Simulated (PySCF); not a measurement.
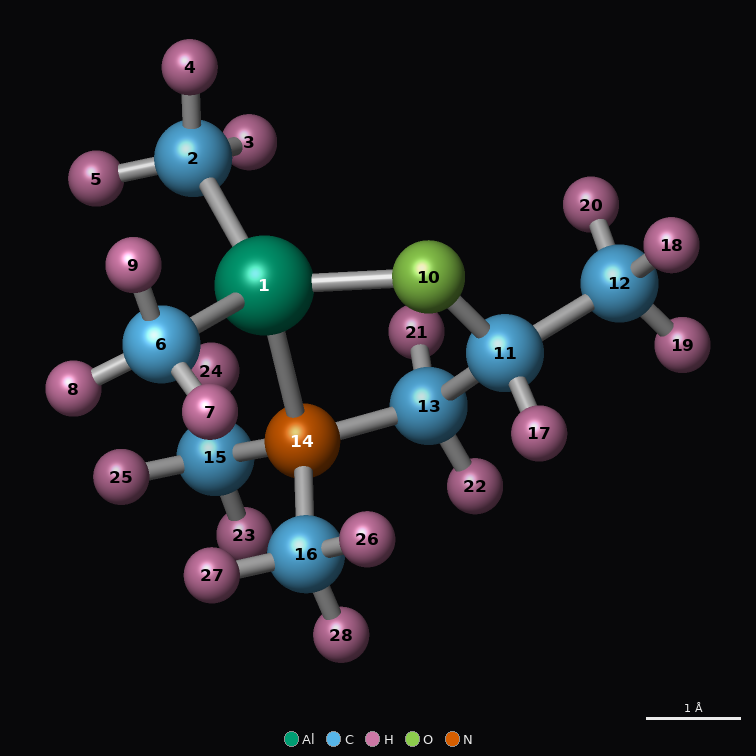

Atoms carry their numbers in the input. The geometry was computed by an optimisation with PBE0-D3(BJ)/def2-SVP. No frequency run is at hand to confirm it as a minimum.

> How are the neighbours of atom 14 arranged?

N14 has 4 neighbours (Al1 at 2.10, C13 at 1.48, C15 at 1.46, C16 at 1.47 Å); the arrangement is tetrahedral.

> What is the geometry at C11?

C11 has 4 neighbours (O10 at 1.38, C12 at 1.52, C13 at 1.54, H17 at 1.11 Å); the arrangement is tetrahedral.

> How are the neighbours of atom 10 arranged?

O10 has 2 neighbours (Al1 at 1.77, C11 at 1.38 Å); the arrangement is bent.

> What is the geometry at C15?

C15 has 4 neighbours (N14 at 1.46, H23 at 1.10, H24 at 1.10, H25 at 1.10 Å); the arrangement is tetrahedral.

> What is the dihedral angle C11–C13–N14–C16?

72° in size, that is gauche.

Time and hardware: the PBE0-D3(BJ)/def2-SVP geometry optimisation behind this (28 atoms in its input) took 4.5 min of wall time on 2 threads of Intel Xeon Platinum 8259CL, with a peak memory of 1.3 GiB. The host was shared, so the time is rough.
